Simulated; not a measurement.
**1T-ZrSeTe bilayer (AB) in a perpendicular field**

What dipole does a perpendicular field induce in the 1T-ZrSeTe bilayer (AB), and does the gap follow? A positive field points along +c.

Program: an electronic-structure code. Level of theory: plane-wave DFT, r2SCAN-D4, built-in PAW. Results are calculated unless marked as measured.

## 1. The structure

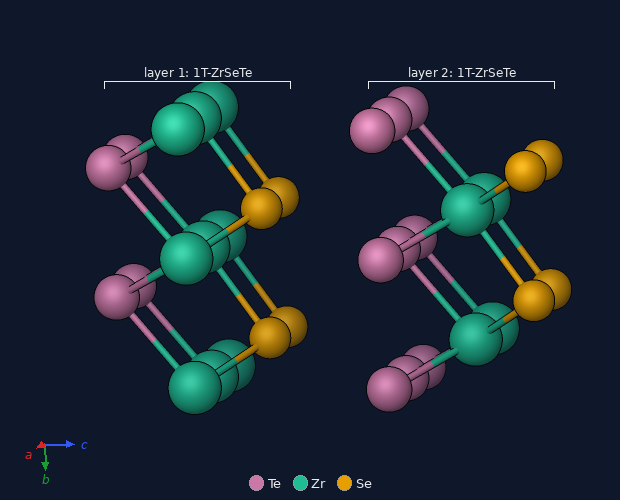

The starting structure, seen from the side, with the c axis across the page (tellurium pink, zirconium teal, selenium orange). 2×2×1 cells are drawn. Bonds to atoms that aren't drawn are left out. Some periodic images of atoms are drawn too.

The cell holds 6 atoms: 2 Te, 2 Zr and 2 Se. Its edges and angles: a = 3.885 Å, b = 3.885 Å, c = 51.844 Å, α = 90.0°, β = 90.0°, γ = 120.0°. Regions: layer 1: 1T-ZrSeTe, 3 atoms (1 Te, 1 Zr and 1 Se); layer 2: 1T-ZrSeTe, 3 atoms (1 Te, 1 Zr and 1 Se). Vacuum lies along c.

## 2. Relaxing the slab

The starting cell is a guess, so the in-plane lattice and the atoms are relaxed first, with the slab cut off from its images along the normal.

input.yaml reads:

```yaml
crystal:
  lattice:
    - [3.885, 0.0, 0.0]
    - [-1.9425, 3.3645086937, 0.0]
    - [0.0, 0.0, 51.8439699328]
  atoms:
    - { symbol: Te, position: [0.6666666667, 0.3333333333, 0.3992749789] }
    - { symbol: Zr, position: [0.0, 0.0, 0.4369720709] }
    - { symbol: Se, position: [0.3333333333, 0.6666666667, 0.4691381659] }
    - { symbol: Te, position: [0.0, 0.0, 0.5308618341] }
    - { symbol: Zr, position: [0.3333333333, 0.6666666667, 0.5685589261] }
    - { symbol: Se, position: [0.6666666667, 0.3333333333, 0.6007250211] }
  periodic: [true, true, false]
kpoints:
  mp_grid: { grid: [12, 12, 1] }
hamiltonian:
  xc: r2scan
  dispersion: d4
scf:
  occupations: { method: fermi_dirac, width: 0.05 }
  convergence: { dr2_threshold: 1.0e-09 }
relax:
  f_tol: 0.004
  max_steps: 90
  cell: {}
output:
  write_potential: true
  write_density: true
  volumetric_format: npy
```

Launch:

```bash
$ dft run input.yaml --threads 4 --pin off --max-ram 12288MiB --backend cpu --events-out ev --progress --plain --runs-dir out
```

Numbers of over 12 decimals in the logs are rounded to 6 here.

Output:

```text
Warning: relax.cell: scf.convergence.dr2_threshold = 1e-9 eV is looser than the 1.43555813095e-10 eV advised for a relaxation that steers and ends on the stress (1e-10 eV for each atom of the cell: 6, times the square of relax.cell.stress_2d_tol = 0.05 N/m over 20.4 Å (the atoms' height at the walk's start and 5 Å past either face), 2.446e-2 GPa, over a crystal's default 0.05). What an SCF threshold leaves in a stress goes as its square root, and in the free energy as the threshold itself, and one threshold admits the most on a small cell: [figures from the program's tests cut] Set scf.convergence.dr2_threshold to 1.43555813095e-10 eV or tighter. [rest of the remark cut]
Engine: dft, x86_64-unknown-linux-gnu
Pseudopotentials: kind: paw
Pseudopotential: Te, paw, valence charge 16, recommended cutoff 500 eV (meta_gga), Te.paw
Pseudopotential: Zr, paw, valence charge 12, recommended cutoff 500 eV (meta_gga), Zr.paw
Pseudopotential: Se, paw, valence charge 16, recommended cutoff 500 eV (meta_gga), Se.paw
Functional definition: r2SCAN
  parameter k0 = 0.174
  parameter k1 = 0.065
  parameter a1 = 4.9479
  exchange = r2scan_x(k0 = k0, k1 = k1, a1 = a1)
  correlation = r2scan_c
Crystal: 6 atoms, lattice volume = 677.659 Å³
Basis set: ecut = 500 eV, 17127 PW (Γ), exchange–correlation on 120×120×1536 points (64 copies of the dense FFT grid, shifted against one another)
Bands: 53, of which v1, the nominal top of the filled ones, is band 44 counted from 1 (43 counted from 0)
Symmetry: 6 space group operations
Space group: P3m1 (ITA 156), of the structure as read, at distance tolerance 8.8e-5 Å
k-points: 19 of 144 (time reversal used)
Non-local potential: Te, projectors of the file, l = 0: 2, l = 1: 2, l = 2: 2, l = 3: 2
Non-local potential: Zr, projectors of the file, l = 0: 3, l = 1: 2, l = 2: 2, l = 3: 2
Non-local potential: Se, projectors of the file, l = 0: 2, l = 1: 2, l = 2: 3, l = 3: 1
PAW form: soft (Blöchl's): semilocal exchange-correlation on the pseudo side does not see the compensation charge
PAW frozen core: Te, regenerated for the run's functional (the file was generated under x = pbe(κ = 0.804, μ = 0.219515), c = pbe(β = 0.066725))
PAW frozen core: Zr, regenerated for the run's functional (the file was generated under x = pbe(κ = 0.804, μ = 0.219515), c = pbe(β = 0.066725))
PAW frozen core: Se, regenerated for the run's functional (the file was generated under x = pbe(κ = 0.804, μ = 0.219515), c = pbe(β = 0.066725))
PAW one-centre angular grid: Te, 590 points (default); XC on 160 Gauss nodes
PAW one-centre angular grid: Zr, 590 points (default); XC on 160 Gauss nodes
PAW one-centre angular grid: Se, 590 points (default); XC on 160 Gauss nodes
Initial density: superposition of atomic densities (neutral atoms: chi_scale 0, normalization atom), corrected by the library's trained network
Initial wavefunctions: pseudopotential atomic-orbital guess
Functional: x = r2scan, c = r2scan; τ floored in thin density (d = 2e-4 eV/Å³)
SCF iter   1: F=—  HF=-33343.987395 eV  |F-HF|=—  |Δ(HF+E_count)|=         —  Δρ=5.06e-3  dr2=1.09e0  dr2_τ=3.16e-2  ethr=1.77e-3  ⟨swp⟩=12.8  Hψ=5006  notcnv=0  defer=9
preconditioner: auto → LDOS  [metal: Δε(μ)=0.058 eV  Ē_g=7.414 eV  σ=0.050 eV  W_gap=0.27  n_scr=86 (ndim 8)  ℏωp=8.1 eV  f_vac=0.727  D(μ)=1.12/eV (n_scr^D=8)  β→1.0]
SCF iter   2: F=—  HF=-33344.597012 eV  |F-HF|=—  |Δ(HF+E_count)|=   6.10e-1  Δρ=1.19e-2  dr2=9.05e0  dr2_τ=1.27e-1  ethr=1.23e-3  ⟨swp⟩=4.3  Hψ=2241  notcnv=0  defer=45  recentre
SCF iter   3: F=—  HF=-33343.932933 eV  |F-HF|=—  |Δ(HF+E_count)|=   6.64e-1  Δρ=1.72e-3  dr2=1.51e-1  dr2_τ=1.02e-3  ethr=1.23e-3  ⟨swp⟩=5.1  Hψ=2487  notcnv=0  defer=38
SCF iter   4: F=—  HF=-33343.929004 eV  |F-HF|=—  |Δ(HF+E_count)|=   3.93e-3  Δρ=6.74e-4  dr2=2.09e-2  dr2_τ=3.29e-4  ethr=1.71e-4  ⟨swp⟩=3.2  Hψ=1507  notcnv=0  defer=38
SCF iter   5: F=—  HF=-33343.927329 eV  |F-HF|=—  |Δ(HF+E_count)|=   1.68e-3  Δρ=2.07e-4  dr2=9.74e-4  dr2_τ=4.48e-5  ethr=2.38e-5  ⟨swp⟩=2.8  Hψ=1357  notcnv=0  defer=38
SCF iter   6: F=—  HF=-33343.927267 eV  |F-HF|=—  |Δ(HF+E_count)|=   6.17e-5  Δρ=7.68e-5  dr2=2.44e-4  dr2_τ=5.58e-6  ethr=1.11e-6  ⟨swp⟩=3.4  Hψ=1893  notcnv=0  defer=38
SCF iter   7: F=—  HF=-33343.927254 eV  |F-HF|=—  |Δ(HF+E_count)|=   1.29e-5  Δρ=2.65e-5  dr2=1.13e-5  dr2_τ=7.37e-7  ethr=2.78e-7  ⟨swp⟩=2.5  Hψ=1261  notcnv=0  defer=38
SCF iter   8: F=—  HF=-33343.927258 eV  |F-HF|=—  |Δ(HF+E_count)|=   3.63e-6  Δρ=1.36e-5  dr2=4.12e-6  dr2_τ=5.46e-8  ethr=1.28e-8  ⟨swp⟩=3.5  Hψ=2073  notcnv=0  defer=38
SCF iter   9: F=—  HF=-33343.927078 eV  |F-HF|=—  |Δ(HF+E_count)|=   1.80e-4  Δρ=3.66e-6  dr2=4.26e-7  dr2_τ=9.55e-9  ethr=4.68e-9  ⟨swp⟩=2.7  Hψ=1532  notcnv=0  defer=38
SCF iter  10: F=—  HF=-33343.927078 eV  |F-HF|=—  |Δ(HF+E_count)|=   1.73e-8  Δρ=1.39e-6  dr2=2.77e-8  dr2_τ=1.53e-9  ethr=4.84e-10  ⟨swp⟩=2.9  Hψ=1381  notcnv=0  defer=38
SCF iter  11: F=—  HF=-33343.927078 eV  |F-HF|=—  |Δ(HF+E_count)|=  1.82e-10  Δρ=3.75e-7  dr2=3.81e-9  dr2_τ=1.02e-10  ethr=3.15e-11  ⟨swp⟩=3.1  Hψ=1889  notcnv=0  defer=38
SCF iter  12: F=-33343.927078 eV  HF=-33343.927078 eV  |F-HF|=1.14e-9  |Δ(HF+E_count)|=  3.57e-10  Δρ=1.43e-7  dr2=1.49e-10  dr2_τ=8.88e-12  ethr=1.14e-12  ⟨swp⟩=11.3  Hψ=6763  notcnv=0
SCF 1 converged in 12 iterations: F = -33343.927078 eV  dr2 = 1.49e-10
  greatest PAW one-centre occupation: 1.000 electrons in one spin orbital (limit 2), on the Se atom at site 5 (counted from 0), in its partial waves of l = 2
relax step   1: F+E_penalty+E_count = -33343.92707825 eV  Δ(F+E_penalty+E_count) = +0.000e0 eV  max|allowed force component| = 1.582e0 eV/Å  Δτ_max = 0.0000 Å  P = -4.377 N/m  Ω = 677.659 Å³  fix = [c, alpha, beta]  reactions: c -0.000 N/m  (12 SCF iters, accepted)
Crystal: 6 atoms, lattice volume = 674.080 Å³
Basis set: ecut = 500 eV, 17043 PW (Γ), exchange–correlation on 120×120×1536 points (64 copies of the dense FFT grid, shifted against one another)
Initial density: handed on by an earlier stage of this run
Initial wavefunctions: those handed on with the density
iter 1 solved again at ethr=7.88e-4 eV; its pass at ethr=3.10e-3 eV (dr2=6.94e-1 eV) is discarded
SCF iter   1: F=—  HF=-33343.780883 eV  |F-HF|=—  |Δ(HF+E_count)|=         —  Δρ=4.95e-3  dr2=6.92e-1  dr2_τ=8.19e-1  ethr=7.88e-4  ⟨swp⟩=2.1  Hψ=5791  notcnv=0
preconditioner: auto → LDOS  [insulator: Δε(μ)=0.307 eV  Ē_g=7.476 eV  σ=0.050 eV  W_gap=0.60  n_scr=86 (ndim 8)  ℏωp=8.1 eV  f_vac=0.734  D(μ)=0.83/eV (n_scr^D=6)  ε∞_Penn≈2.2  β→1.0]
[...]
SCF iter   7: F=—  HF=-33344.340238 eV  |F-HF|=—  |Δ(HF+E_count)|=   1.80e-4  Δρ=8.15e-6  dr2=8.02e-7  dr2_τ=2.61e-8  ethr=6.04e-9  ⟨swp⟩=2.7  Hψ=1511  notcnv=0  defer=9
SCF iter   8: F=—  HF=-33344.340238 eV  |F-HF|=—  |Δ(HF+E_count)|=   1.35e-7  Δρ=3.36e-6  dr2=1.34e-7  dr2_τ=4.31e-9  ethr=9.11e-10  ⟨swp⟩=3.4  Hψ=1797  notcnv=0  defer=9
SCF iter   9: F=—  HF=-33344.340238 eV  |F-HF|=—  |Δ(HF+E_count)|=   2.79e-8  Δρ=1.14e-6  dr2=9.88e-9  dr2_τ=4.00e-10  ethr=1.52e-10  ⟨swp⟩=3.0  Hψ=1454  notcnv=0  defer=9
SCF iter  10: F=—  HF=-33344.340238 eV  |F-HF|=—  |Δ(HF+E_count)|=   7.72e-9  Δρ=3.06e-7  dr2=1.34e-9  dr2_τ=4.50e-11  ethr=1.12e-11  ⟨swp⟩=3.2  Hψ=1995  notcnv=0  defer=9
SCF iter  11: F=-33344.340238 eV  HF=-33344.340238 eV  |F-HF|=1.02e-10  |Δ(HF+E_count)|=   1.08e-9  Δρ=7.99e-8  dr2=7.34e-11  dr2_τ=3.34e-12  ethr=1.14e-12  ⟨swp⟩=10.7  Hψ=6491  notcnv=0
SCF 3 converged in 11 iterations: F = -33344.340238 eV  dr2 = 7.34e-11
relax step   3: F+E_penalty+E_count = -33344.34023815 eV  Δ(F+E_penalty+E_count) = -2.477e-2 eV  max|allowed force component| = 4.160e-2 eV/Å  Δτ_max = 0.0402 Å  P = -0.055 N/m  Ω = 683.371 Å³  energy of the carried Pulay correction = -2.616e-4 eV  fix = [c, alpha, beta]  reactions: c -0.000 N/m  (11 SCF iters, accepted)
[...]
relax step   4: F+E_penalty+E_count = -33344.34058956 eV  Δ(F+E_penalty+E_count) = -3.514e-4 eV  max|allowed force component| = 9.905e-3 eV/Å  Δτ_max = 0.0364 Å  P = +0.035 N/m  Ω = 684.107 Å³  energy of the carried Pulay correction = -2.951e-4 eV  fix = [c, alpha, beta]  reactions: c +0.000 N/m  (10 SCF iters, accepted)
[...]
relax step   5: F+E_penalty+E_count = -33344.34068182 eV  Δ(F+E_penalty+E_count) = -9.227e-5 eV  max|allowed force component| = 5.596e-3 eV/Å  Δτ_max = 0.0149 Å  P = +0.016 N/m  Ω = 684.495 Å³  energy of the carried Pulay correction = -3.128e-4 eV  fix = [c, alpha, beta]  reactions: c +0.000 N/m  (9 SCF iters, accepted)
[...]
relax step   6: F+E_penalty+E_count = -33344.34068906 eV  Δ(F+E_penalty+E_count) = -7.234e-6 eV  max|allowed force component| = 1.314e-3 eV/Å  Δτ_max = 0.0020 Å  P = +0.002 N/m  Ω = 684.467 Å³  energy of the carried Pulay correction = -3.115e-4 eV  fix = [c, alpha, beta]  reactions: c +0.000 N/m  (7 SCF iters, accepted)
Initial wavefunctions: pseudopotential atomic-orbital guess (no wavefunctions were taken with the density)
iter 1 solved again at ethr=1.66e-7 eV; its pass at ethr=3.10e-3 eV (dr2=1.46e-4 eV) is discarded
SCF iter   1: F=—  HF=-33344.340900 eV  |F-HF|=—  |Δ(HF+E_count)|=         —  Δρ=2.02e-5  dr2=9.50e-8  dr2_τ=4.70e-7  ethr=1.66e-7  ⟨swp⟩=6.2  Hψ=9436  notcnv=0
SCF iter   2: F=—  HF=-33344.341012 eV  |F-HF|=—  |Δ(HF+E_count)|=   1.13e-4  Δρ=1.35e-6  dr2=6.91e-8  dr2_τ=5.40e-10  ethr=1.08e-10  ⟨swp⟩=5.3  Hψ=3028  notcnv=0
SCF iter   3: F=—  HF=-33344.341012 eV  |F-HF|=—  |Δ(HF+E_count)|=   3.67e-7  Δρ=1.78e-6  dr2=1.86e-7  dr2_τ=2.14e-9  ethr=7.85e-11  ⟨swp⟩=3.3  Hψ=1810  notcnv=0  recentre
SCF iter   4: F=—  HF=-33344.341012 eV  |F-HF|=—  |Δ(HF+E_count)|=   9.20e-8  Δρ=4.95e-7  dr2=2.02e-9  dr2_τ=2.65e-10  ethr=7.85e-11  ⟨swp⟩=2.9  Hψ=1679  notcnv=0
SCF iter   5: F=—  HF=-33344.341012 eV  |F-HF|=—  |Δ(HF+E_count)|=   3.79e-7  Δρ=2.07e-7  dr2=1.10e-9  dr2_τ=4.26e-11  ethr=1.14e-12  ⟨swp⟩=17.9  Hψ=7813  notcnv=0
SCF iter   6: F=-33344.341012 eV  HF=-33344.341012 eV  |F-HF|=1.06e-9  |Δ(HF+E_count)|=   4.37e-9  Δρ=6.51e-8  dr2=9.94e-11  dr2_τ=8.14e-12  ethr=1.14e-12  ⟨swp⟩=9.3  Hψ=5549  notcnv=0
SCF 7 converged in 6 iterations: F = -33344.341012 eV  dr2 = 9.94e-11
relax step   7: F+E_penalty+E_count = -33344.34101242 eV  Δ(F+E_penalty+E_count) = -3.234e-4 eV  max|allowed force component| = 1.321e-3 eV/Å  Δτ_max = 0.0000 Å  P = +0.003 N/m  Ω = 684.467 Å³  fix = [c, alpha, beta]  reactions: c +0.000 N/m  stress off target by 3.24e-3 N/m on what of the cell is left free  SCF on the basis re-selected at this cell (its energy is not comparable with the rows above)  (6 SCF iters)
basis re-selected at this cell: Δ(F+E_penalty+E_count) = -3.234e-4 eV, ΔP = +0.001 N/m vs the last step (what re-selecting the basis moved, of the pressure what is left beyond the Pulay correction that the steps carried, after the strain that the cell walked since its last selection, with what the two solves' SCF thresholds leave and, on support functions, any second-order correction that the steps lacked; it is no m [...]
WARN: The output density's exchange-correlation potential varies sharply where the density is thin. Do not read a vacuum level from v_tot or v_xc, or from such a field of the output density. On a cell that repeats whose density bears no net charge and no dipole along the vacuum's axis use v_es (v_loc + v_h of the components); under efield.dipole_correction with no amplitude use v_es + v_field, which holds any externa [...]
SCF converged after 6 iterations
Free energy (F): -33344.341012 eV
Harris-Foulkes:  -33344.341012 eV  (|F-HF|=1.06e-9)
Internal energy: -33344.335879 eV  (E = F + TS)
E sigma→0 (E₀):  -33344.338446 eV
Entropy (-TS):   -0.005133 eV (-0.856 meV/atom)
Fermi energy:    -5.031446 eV
--- Per-component energies (eV) ---
  E_band       = -2878.404684
  E_kinetic    = 1261.275775
  E_local      = -471511.425970  (includes V_loc(G=0)·N_el)
  E_nonlocal   = -1655.618536
  E_hartree    = 235182.820419
  E_xc         = -739.667924
  E_vxc        = -857.991071  (∫ρ·V_xc dr)
  E_paw        = -19163.544366  (= ΣΔE_a)
  E_vpaw       = -529.088906  (= ΣTr[D̂ρ^β])
  E_aug_tail   = -0.000478  (compensation charges beyond the density's cutoff)
  E_vtau       = 48.803413  (kinetic-family band-sum trace: ∫τ·v_τ [+ j·A + Jᵃ·Aᵃ] dr)
  E_ewald      = 223285.660289
  E_disp       = -0.545776  (pairwise vdW)
  E_core_change = -3.289313  (= ΣΔE_core)
  E_smearing   = -0.005133  (= −TS)
  E_closure    = 0.000000  (closes the sum)
  Σ components = -33344.341012   (vs F -33344.341012, Δ=0.00e0)
--- Forces (eV/Å), atoms counted from 1 ---
  atom   1  Te     0.00000000     0.00000000    -0.00064764
  atom   2  Zr    -0.00000000    -0.00000000     0.00132294
  atom   3  Se     0.00000000    -0.00000000    -0.00057945
  atom   4  Te     0.00000000     0.00000000    -0.00039349
  atom   5  Zr     0.00000000    -0.00000000     0.00068923
  atom   6  Se     0.00000000    -0.00000000    -0.00038283
  max |Σ_I F_I| component: 8.76e-6 eV/Å
--- 2D stress c σ (N/m, compression-positive) ---
        0.003240       0.000000       0.000000
        0.000000       0.003240      -0.000000
        0.000000      -0.000000       0.000000
  P = ½ c Tr σ = 0.0032 N/m
--- Band table (eV; the first three rows and the last of 19) ---
  k-point 0: bands = [... 40 lower, -5.0888, -5.0888, -5.0266, -5.0266, -4.3647, -4.3647, -4.3507, -4.3507, ... 5 higher]
  k-point 1: bands = [... 40 lower, -5.7389, -5.6657, -5.4130, -5.3529, -4.2588, -4.2227, -4.0285, -3.9956, ... 5 higher]
  k-point 2: bands = [... 40 lower, -6.4608, -6.0527, -5.8509, -5.7897, -4.3730, -4.3012, -3.5620, -3.5165, ... 5 higher]
  k-point 18: bands = [... 40 lower, -7.8113, -7.5102, -7.4643, -7.3484, -3.5978, -3.5883, -3.2777, -3.2470, ... 5 higher]
  the weakly bound empty levels are not read free of the cell's end (no_gap_told)
--- Relaxed structure (6 steps of the walk, 6 accepted, 1 SCFs on fresh bases) ---
  F+E_penalty+E_count = -33344.34101242 eV   max|allowed force component| = 1.321e-3 eV/Å   (the final SCF, on the basis selected at the relaxed cell)
  cell:  # Å, volume = 684.4670 Å³
    - [3.904468, 0.0, 0]
    - [-1.952234, 3.381368, 0]
    - [0, 0, 51.8439699328]
  atoms:
    - { symbol: Te, position: [0.666667, 0.333333, 0.402487] }
    - { symbol: Zr, position: [1.2705326470062277e-18, 0, 0.438258] }
    - { symbol: Se, position: [0.333333, 0.666667, 0.466408] }
    - { symbol: Te, position: [2.010281443243213e-18, 0, 0.532897] }
    - { symbol: Zr, position: [0.333333, 0.666667, 0.568668] }
    - { symbol: Se, position: [0.666667, 0.333333, 0.596813] }
```

Elapsed: 4.2 min, on 4 threads of Intel Xeon Platinum 8259CL at 2.50GHz (Skylake/Cascade Lake), shared host; peak memory 3.1 GiB; 16 min of CPU time.

The steps of the relaxation:

```csv
step,energy less that of the first step (eV),largest force component (eV/Å),volume (Å³)
1,0.0000,1.5815,677.66
2,-0.3884,0.3985,674.08
3,-0.4132,0.0416,683.37
4,-0.4135,0.0099,684.11
5,-0.4136,0.0056,684.50
6,-0.4136,0.0013,684.47
7*,-0.4139,0.0013,684.47
```

Relaxation steps marked * repeat the geometry before them on a plane-wave basis chosen anew for their cell, so energy and pressure can jump there.

The run keeps the 6 symmetry operations that it works with, so distortions that break them were not tested.

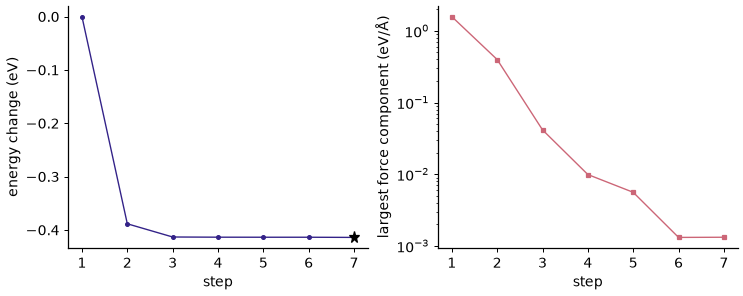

Energy and largest force along the relaxation. Stars mark steps on a basis chosen anew.

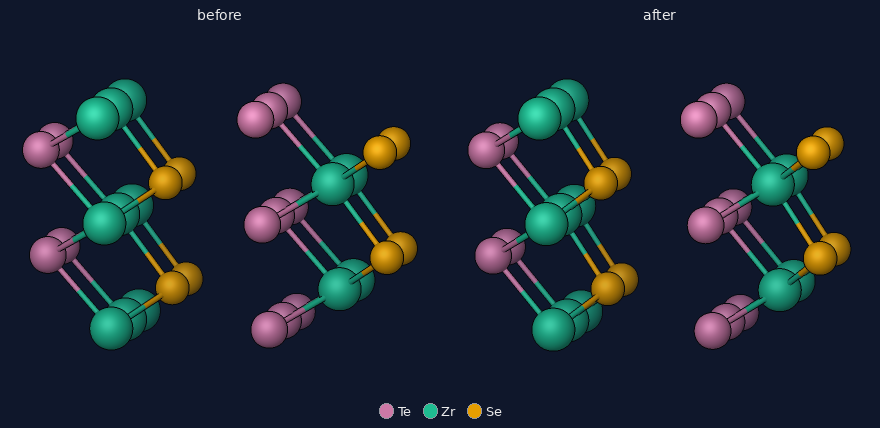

Before and after, at one scale. Bonds to atoms that aren't drawn are left out.

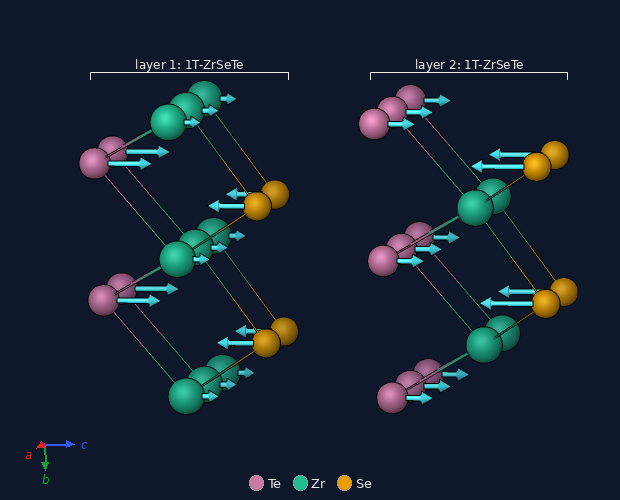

Displacements in the relaxation, exaggerated, measured against the changing cell; the longest in the cell stands for 0.20 Å. Bonds to atoms that aren't drawn are left out. 2×2×1 cells are drawn. Some periodic images of atoms are drawn too.

```csv
cell as run,before,after,change
a (Å),3.885,3.904,+0.5 %
b (Å),3.885,3.904,+0.5 %
```

The atoms that moved most (Å, along periodic axes as changes of fractional coordinates times the final cell, across vacuum about the mean position):

```csv
atom,dx,dy,dz,length
Se6,0.000,0.000,-0.203,0.203
Te1,0.000,0.000,0.167,0.167
Se3,0.000,0.000,-0.142,0.142
Te4,0.000,0.000,0.106,0.106
Zr2,0.000,0.000,0.067,0.067
Zr5,0.000,0.000,0.006,0.006
```

The relaxed structure:

```xyz
6
Lattice="3.9045 0.0000 0.0000 -1.9522 3.3814 0.0000 0.0000 0.0000 51.8440" Properties=species:S:1:pos:R:3
Te    1.9522    1.1271   20.8665
Zr    0.0000    0.0000   22.7211
Se    0.0000    2.2542   24.1804
Te    0.0000    0.0000   27.6275
Zr    0.0000    2.2542   29.4820
Se    1.9522    1.1271   30.9411
```

This step gave:

- energy at zero smearing: -33344.3384 eV

The lattice constant a goes from 3.885 to 3.904 Å.

(Part 1 of 4 ends here.)

[Logs are printed without paths, hosts, clocks, repeated set-up lines and the standing remarks that a program may print on its own settings, such as how far it seeks lower states.]

[Hosts, paths, dates, database ids (printed as entryN), source tags and the programs' standing remarks are cut or masked in the printed files.]

[Maps of the electrostatic potential energy from the program leave out the sawtooth potential of an applied field or a dipole correction, so their vacuum need not be flat; planar profiles and work functions include it.]
